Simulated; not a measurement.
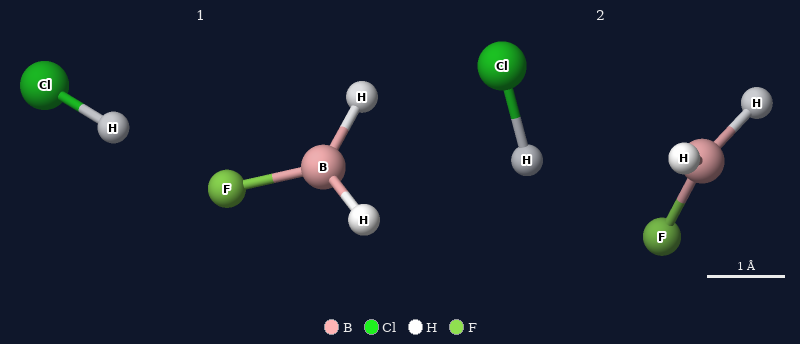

Two geometries of BH$_{3}$ClF, drawn at one scale. One is the start of a relaxation, the other its converged end. A ball-and-stick model, seen at a tilt.

These are results of an electronic-structure code, RKS B3LYP/6-31G*, not measurements. (no spin polarisation; force threshold 0.03 eV/Å; at most 50 steps)

Which of the two is the end point?

Answer. Structure 1 is the relaxed one. The run was meant to prepare an end point of a later path (reaction) calculation, from a guessed geometry; whether the relaxed structure still is that end point isn't judged here. After 31 accepted moves (38 points after the start) the energy has fallen by 0.120 eV. Largest force component: 1.1 eV/Å at the start, 0.021 eV/Å at the end. The line search rejected the trial steps at points 7, 12, 15, 20, 24, 29, 34 of the run, counted from 0. The forces were under the threshold at step 16 (counted from 0), but the run went on from there. The largest move after the best rigid fit is that of an H atom, 1.33 Å. Largest moves by element: H 1.33 Å, Cl 1.31 Å, F 1.01 Å, B 0.37 Å. Near-neighbour distances that change, for instance: Cl–H 1.332 → 1.293 Å.

The B3LYP/6-31G* relaxation behind this (6 atoms in its input) needed 31 s of wall time on one thread of Intel Xeon 6975P-C (Granite Rapids), with a peak memory of 0.14 GiB. The command was `dft run input.yaml --threads 1 --pin off --max-ram 2048MiB --backend cpu --events-out ev --progress --plain --runs-dir out`. The host was shared with other jobs. The program was a development build.
